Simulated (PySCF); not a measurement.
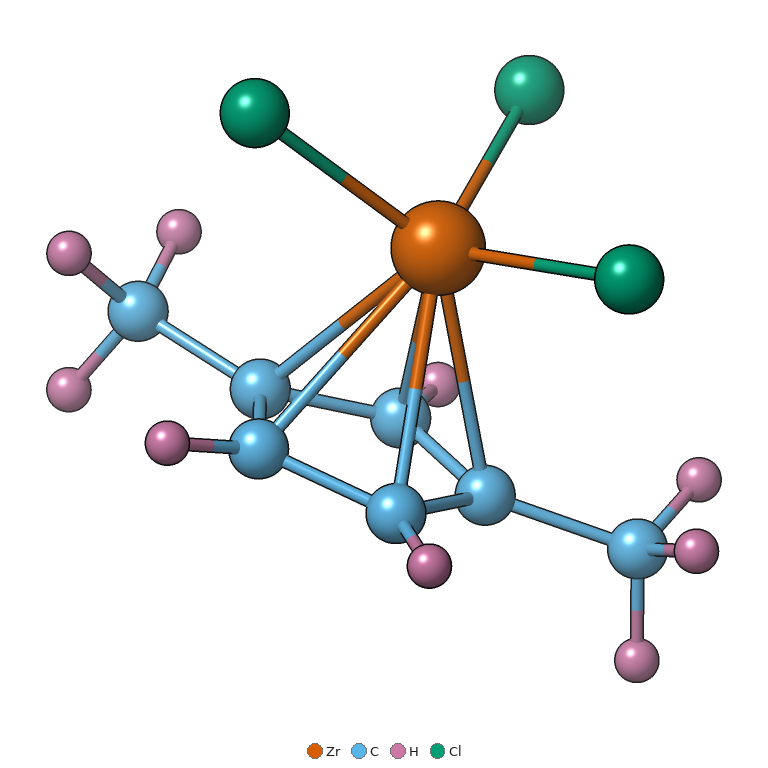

The species is neutral and a spin singlet. Computed geometry: PBE0-D3(BJ)/def2-SVP optimisation. No frequency run is at hand to confirm it as a minimum.

Describe the coordination sphere.

Answer. Zr binds 8 atoms: 5 C at 2.47–2.49 Å, 3 Cl at 2.36 Å.

Give the formal oxidation state and the d-electron count.

Answer. Zr(IV), d⁰, counting the ligands as closed-shell ions or neutral donors.

The PBE0-D3(BJ)/def2-SVP geometry optimisation behind this (20 atoms in its input) needed 23 min (wall time) on one thread of Arm Neoverse N1, with a peak memory of 1.4 GiB. The host was shared with other jobs, which can slow a run.
